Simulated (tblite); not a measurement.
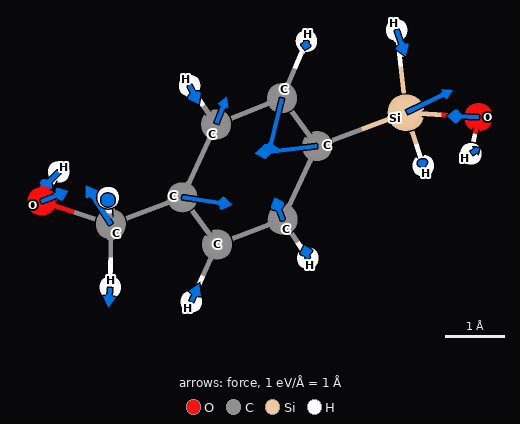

Starting geometry of C7H10O2Si with the computed forces as blue arrows. Style: ball-and-stick. Shown from a free direction.

The calculation used GFN2-xTB geometry optimisation, gas phase in tblite. 

Is this structure relaxed? If not, where do the atoms go?

It isn't relaxed: the largest force vector, on a C atom, is 1.26 eV/Å. The final displacements have little in common with the starting forces (cosine between the two patterns 0.21). Over 65 geometry steps the energy falls by 0.204 eV. An H atom moves most after the best rigid fit: 0.52 Å. Largest moves by element: H 0.52 Å, O 0.29 Å, C 0.07 Å, Si 0.06 Å. Among the contacts that change: H–Si 1.490 → 1.456 Å, O–Si 1.661 → 1.628 Å, C–Si 1.867 → 1.893 Å, C–C 1.417 → 1.392 Å. Bond angles that change, for instance: O–Si–H 109.1° → 101.0°, Si–O–H 115.2° → 122.3°, C–Si–O 105.2° → 111.3°. Among other motions, torsion angles change about C–O by about 50°, O–Si by about 30°.

Run time: the GFN2-xTB geometry optimisation behind this (20 atoms in its input) took 0.59 s of wall time on one thread of Arm Neoverse V1, with a peak memory of 0.18 GiB. The host was shared with other jobs, which can slow a run.
